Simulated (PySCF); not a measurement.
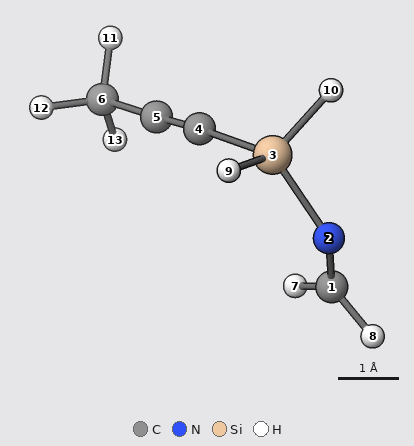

The structure as given in the input (ball-and-stick view, seen at a tilt; atoms are numbered from 1 in the order of the input). Bond lengths as drawn: C–C 1.18 to 1.44 Å, C–H 1.08 to 1.10 Å, C–N 1.26 Å, C–Si 1.90 Å, H–Si 1.46 to 1.48 Å and N–Si 1.72 Å.

Geometry relaxation of C$_{4}$H$_{7}$NSi

C$_{4}$H$_{7}$NSi, computed with PBE0-D3(BJ)/def2-SVP geometry optimisation, gas phase (PySCF 2.14.0).

## Input
```
{"job": {"xc": "PBE0", "basis": "def2-SVP", "d3": "d3bj", "grid": 1, "shake": 0.01, "kind": "geom"}, "charge": 0, "multiplicity": 1}
C     -2.507930    -0.550560    -0.889000
N     -2.523000     0.354710    -0.019060
Si    -1.277640     1.079180     0.914740
C      0.480250     0.433080     0.612800
C      1.530370    -0.040720     0.365640
C      2.842500    -0.572620     0.103680
H     -1.632210    -1.058100    -1.256250
H     -3.456980    -0.808960    -1.356110
H     -1.321300     2.500510     0.569980
H     -1.653980     0.790610     2.312740
H      3.315390    -0.877750     1.048510
H      3.471510     0.173290    -0.379660
H      2.738860    -1.439550    -0.552690
```

The first line tells a small driver script what to run in PySCF; the rest is the geometry in Å.

Launched with:
```bash
OMP_NUM_THREADS=1 python <driver script> task.json out
```

## Output
```
step   0  E = -500.19120465  max force = 0.107327
step   1  E = -500.19978055  max force = 0.007945
step   2  E = -500.20006133  max force = 0.006369
step   3  E = -500.20017611  max force = 0.004700
step   4  E = -500.20027547  max force = 0.001152
step   5  E = -500.20029221  max force = 0.000589
step   6  E = -500.20030194  max force = 0.000383
optimisation converged
```

## Trajectory as extended XYZ (Å, eV, eV/Å), 7 frames, from step=0 to step=6
```
13
Properties=species:S:1:pos:R:3:forces:R:3 step=0 energy=-13610.89595
C    -2.5079   -0.5506   -0.8890   -0.7722   0.7385   0.2148
N    -2.5230    0.3547   -0.0191   -0.2549  -0.1212  -0.0818
Si   -1.2776    1.0792    0.9147    1.4891  -0.5683   0.0664
C     0.4803    0.4331    0.6128   -5.5190   2.1838   1.0588
C     1.5304   -0.0407    0.3656    3.9308  -1.4874  -0.7704
C     2.8425   -0.5726    0.1037   -0.1691  -0.1992   0.2337
H    -1.6322   -1.0581   -1.2563    0.9883  -0.5697  -0.2657
H    -3.4570   -0.8090   -1.3561   -0.4293  -0.4248  -0.3642
H    -1.3213    2.5005    0.5700    0.0346   0.5113   0.0454
H    -1.6540    0.7906    2.3127    0.0356   0.1206   0.2839
H     3.3154   -0.8778    1.0485    0.1181  -0.1011  -0.0577
H     3.4715    0.1733   -0.3797    0.2902   0.2062  -0.2055
H     2.7389   -1.4396   -0.5527    0.2578  -0.2887  -0.1577
13
Properties=species:S:1:pos:R:3:forces:R:3 step=1 energy=-13611.12932
C    -2.4586   -0.5041   -0.8541    0.2528   0.0165  -0.0384
N    -2.5357    0.3988    0.0204   -0.1798   0.0553   0.0569
Si   -1.2683    1.1334    0.9751    0.2796  -0.2900  -0.2438
C     0.3889    0.4207    0.5804    0.0801   0.0333   0.0698
C     1.4761   -0.0758    0.3195   -0.4086   0.1981   0.0952
C     2.7770   -0.6418    0.0323    0.0643  -0.0009  -0.0373
H    -1.5099   -0.9974   -1.1793   -0.1193   0.0905   0.1053
H    -3.3707   -0.8521   -1.3704   -0.0553  -0.0604  -0.0385
H    -1.2838    2.5922    0.6776    0.0128  -0.0030   0.0294
H    -1.5967    0.8878    2.4060    0.0114   0.0286   0.0065
H     3.2728   -0.9622    0.9616    0.0324  -0.0168  -0.0150
H     3.4232    0.0998   -0.4644    0.0101  -0.0370   0.0113
H     2.6909   -1.5170   -0.6298    0.0195  -0.0141  -0.0015
13
Properties=species:S:1:pos:R:3:forces:R:3 step=2 energy=-13611.13696
C    -2.4440   -0.4976   -0.8531    0.3275  -0.0910   0.0597
N    -2.5471    0.4049    0.0182   -0.3237   0.1295   0.0490
Si   -1.2709    1.1280    0.9692    0.0528  -0.0514  -0.0537
C     0.3781    0.4268    0.5859    0.0567  -0.0067   0.0242
C     1.4619   -0.0693    0.3228   -0.0119   0.0064  -0.0080
C     2.7612   -0.6434    0.0252   -0.0086   0.0113   0.0013
H    -1.4701   -0.9636   -1.1229   -0.0801  -0.0654  -0.1100
H    -3.3324   -0.8830   -1.3890    0.0004   0.0446   0.0124
H    -1.2792    2.5881    0.6806    0.0000   0.0144   0.0141
H    -1.5971    0.8875    2.4015   -0.0037   0.0144   0.0130
H     3.2648   -0.9722    0.9477   -0.0002  -0.0046  -0.0019
H     3.4121    0.0925   -0.4724   -0.0018  -0.0022  -0.0022
H     2.6679   -1.5166   -0.6390   -0.0073   0.0008   0.0020
13
Properties=species:S:1:pos:R:3:forces:R:3 step=3 energy=-13611.14008
C    -2.4187   -0.4983   -0.8455   -0.2040  -0.1164  -0.1085
N    -2.5546    0.4062    0.0206   -0.0272   0.0216   0.0016
Si   -1.2729    1.1259    0.9681   -0.0452   0.1246   0.1149
C     0.3736    0.4340    0.5955    0.0092  -0.0151   0.0021
C     1.4545   -0.0619    0.3294    0.2417  -0.1173  -0.0766
C     2.7506   -0.6428    0.0214   -0.0457   0.0119   0.0259
H    -1.4581   -0.9750   -1.1295    0.1122   0.0323   0.0359
H    -3.3059   -0.8820   -1.3867    0.0258   0.0052  -0.0026
H    -1.2783    2.5871    0.6844   -0.0095   0.0180  -0.0017
H    -1.5983    0.8938    2.4024   -0.0107   0.0022   0.0113
H     3.2620   -0.9772    0.9376   -0.0200   0.0041   0.0070
H     3.4037    0.0876   -0.4802   -0.0079   0.0202  -0.0114
H     2.6478   -1.5153   -0.6428   -0.0187   0.0087   0.0021
13
Properties=species:S:1:pos:R:3:forces:R:3 step=4 energy=-13611.14278
C    -2.4165   -0.5017   -0.8427    0.0003   0.0049  -0.0592
N    -2.5578    0.4043    0.0227   -0.0576  -0.0086  -0.0032
Si   -1.2771    1.1299    0.9722    0.0351   0.0278   0.0374
C     0.3752    0.4327    0.5960   -0.0339   0.0097   0.0162
C     1.4560   -0.0651    0.3271    0.0431  -0.0235  -0.0255
C     2.7491   -0.6462    0.0176   -0.0015   0.0015   0.0076
H    -1.4423   -0.9591   -1.1192    0.0180  -0.0111   0.0142
H    -3.2943   -0.8901   -1.3940    0.0038  -0.0033   0.0211
H    -1.2855    2.5914    0.6857   -0.0004  -0.0020  -0.0008
H    -1.6042    0.8996    2.4070    0.0014   0.0014  -0.0026
H     3.2603   -0.9796    0.9342   -0.0039  -0.0004   0.0005
H     3.4002    0.0847   -0.4867   -0.0020   0.0026  -0.0045
H     2.6421   -1.5188   -0.6454   -0.0024   0.0011  -0.0011
13
Properties=species:S:1:pos:R:3:forces:R:3 step=5 energy=-13611.14324
C    -2.4046   -0.4996   -0.8435    0.0199  -0.0253   0.0303
N    -2.5583    0.4061    0.0211   -0.0279  -0.0035  -0.0179
Si   -1.2798    1.1338    0.9759    0.0299   0.0077   0.0032
C     0.3726    0.4345    0.5988   -0.0093   0.0030   0.0139
C     1.4520   -0.0653    0.3261   -0.0228   0.0072  -0.0068
C     2.7426   -0.6486    0.0126    0.0084  -0.0019   0.0007
H    -1.4247   -0.9545   -1.1061   -0.0036   0.0082  -0.0089
H    -3.2766   -0.9006   -1.3941   -0.0006   0.0126  -0.0075
H    -1.2881    2.5956    0.6901    0.0014  -0.0033   0.0001
H    -1.6091    0.9032    2.4100    0.0010  -0.0011  -0.0035
H     3.2546   -0.9848    0.9278    0.0012  -0.0006  -0.0011
H     3.3937    0.0819   -0.4924   -0.0001  -0.0022  -0.0011
H     2.6311   -1.5196   -0.6515    0.0024  -0.0008  -0.0015
13
Properties=species:S:1:pos:R:3:forces:R:3 step=6 energy=-13611.14350
C    -2.3941   -0.5015   -0.8396    0.0148   0.0078   0.0093
N    -2.5589    0.4049    0.0225   -0.0035  -0.0059  -0.0074
Si   -1.2818    1.1363    0.9790    0.0008   0.0036   0.0016
C     0.3694    0.4363    0.6021    0.0116  -0.0029   0.0082
C     1.4473   -0.0649    0.3258   -0.0197   0.0056  -0.0056
C     2.7360   -0.6503    0.0082    0.0038  -0.0017   0.0001
H    -1.4093   -0.9487   -1.0968   -0.0072  -0.0023  -0.0034
H    -3.2597   -0.9048   -1.3983   -0.0030  -0.0008   0.0004
H    -1.2903    2.5976    0.6919   -0.0002  -0.0015  -0.0016
H    -1.6114    0.9072    2.4131   -0.0002  -0.0012  -0.0002
H     3.2505   -0.9876    0.9216    0.0010   0.0005  -0.0005
H     3.3867    0.0789   -0.4991    0.0000  -0.0011  -0.0001
H     2.6210   -1.5212   -0.6557    0.0017  -0.0003  -0.0008
```

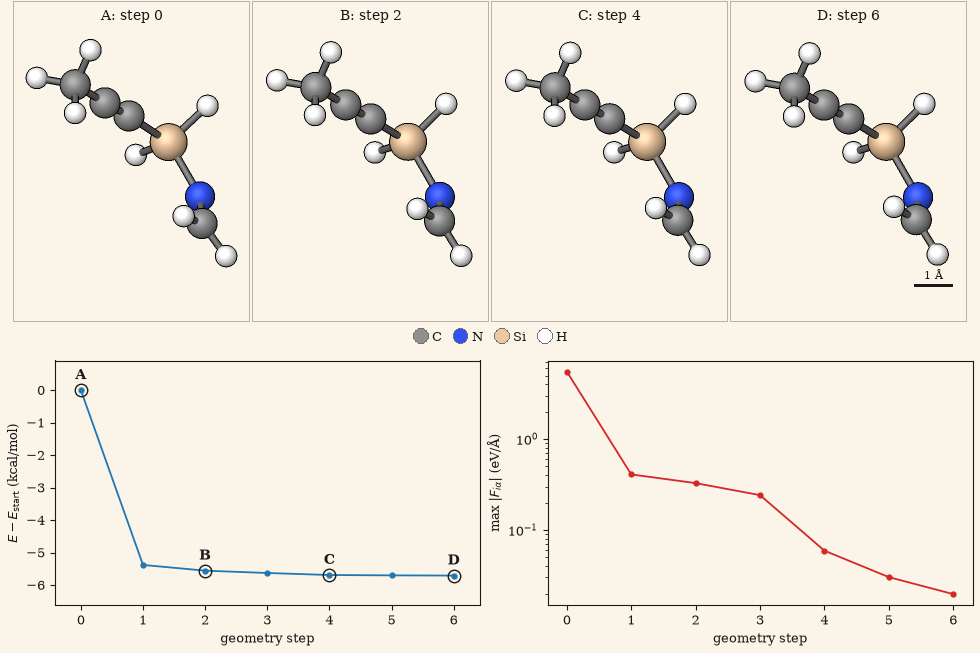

Frames of the relaxation (ball-and-stick view, seen at a tilt) above the curves, on which the letters mark them (steps are counted from 0).

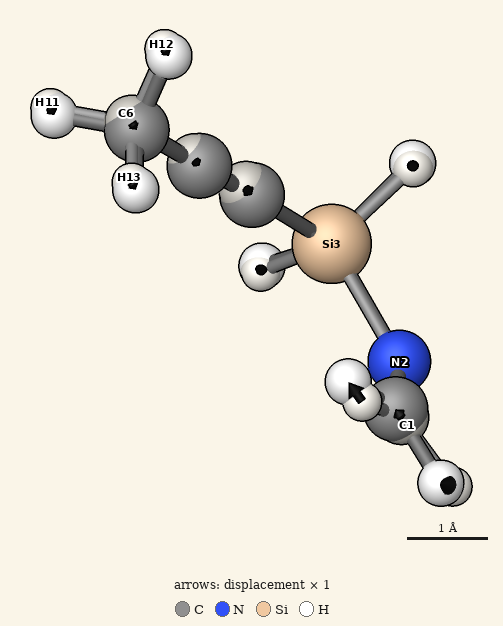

Start (faint) and end (solid) with the displacements as black arrows, at true length (ball-and-stick view, seen at a tilt). The two geometries are laid on each other by the best rigid fit. The atom that moves furthest after the best rigid fit is H7 (0.31 Å). By element the largest moves are H 0.31 Å, C 0.14 Å, Si 0.07 Å, N 0.04 Å. Among the contacts that change: Si3–C4 1.897 → 1.833 Å, C4–C5 1.178 → 1.220 Å, N2–Si3 1.717 → 1.755 Å, C1–H7 1.077 → 1.112 Å. Among the angles that change: C1–N2–Si3 132.2° → 125.2°, H9–Si3–H10 113.9° → 109.6°, N2–Si3–C4 116.2° → 112.6°. The energy falls by 5.71 kcal/mol in 6 geometry steps. The largest force component goes from 5.5 to 0.02 eV/Å. (Atoms are counted from 1 in the order of the input.)

## Key numbers

| quantity | value |
| --- | --- |
| outcome | converged |
| total energy | −500.200302 hartree |
| dipole moment | 3.05 D |
| point group | C1 |
| hardware | 1 CPU thread, shared host |
| wall time | 54 s |
| peak memory | 0.51 GiB |

Hardware used: one thread of Intel Xeon Platinum 8259CL. The machine was shared with other jobs.
